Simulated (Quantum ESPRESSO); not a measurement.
# Band gap under strain: 1T-PtTe₂ monolayer

Runs of 1T-PtTe₂ monolayer, by PBE in Quantum ESPRESSO; each point is a run of its own. Spin–orbit coupling is left out.

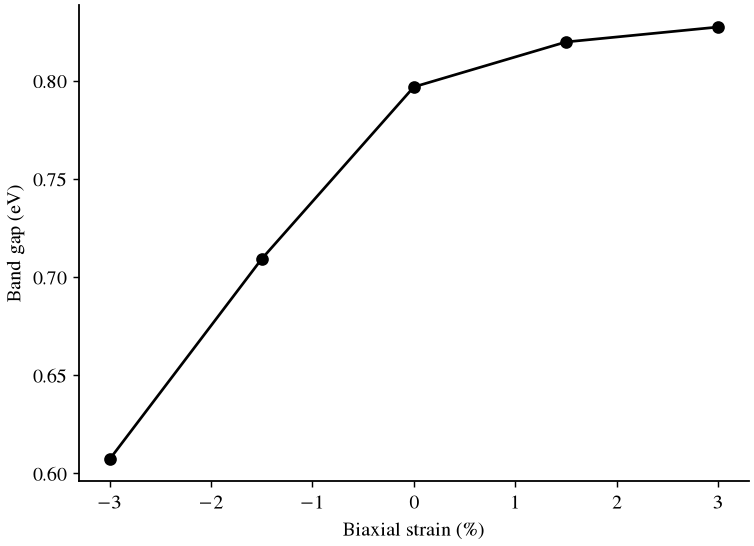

The gap is 0.80 eV in the starting cell, from which the strain counts, 0.61 eV at −3 % and 0.83 eV at +3 %. The gaps are taken between the mesh's k-points, so a finer mesh can make them a little smaller.

| Biaxial strain (%) | Band gap (eV) |
| --- | --- |
| −3 | 0.607 |
| −1.5 | 0.709 |
| 0 | 0.797 |
| 1.5 | 0.820 |
| 3 | 0.827 |

Unless a measurement is named, the values are calculated.

Measured cost: 9.9 min on 4 MPI ranks of Arm Neoverse V2, shared host (Quantum ESPRESSO, whole script of 5 runs, PBE, Te2Pt, k-mesh 12×12×1, cutoff 76 Ry).

[This study's Quantum ESPRESSO runs used version 7.5.]
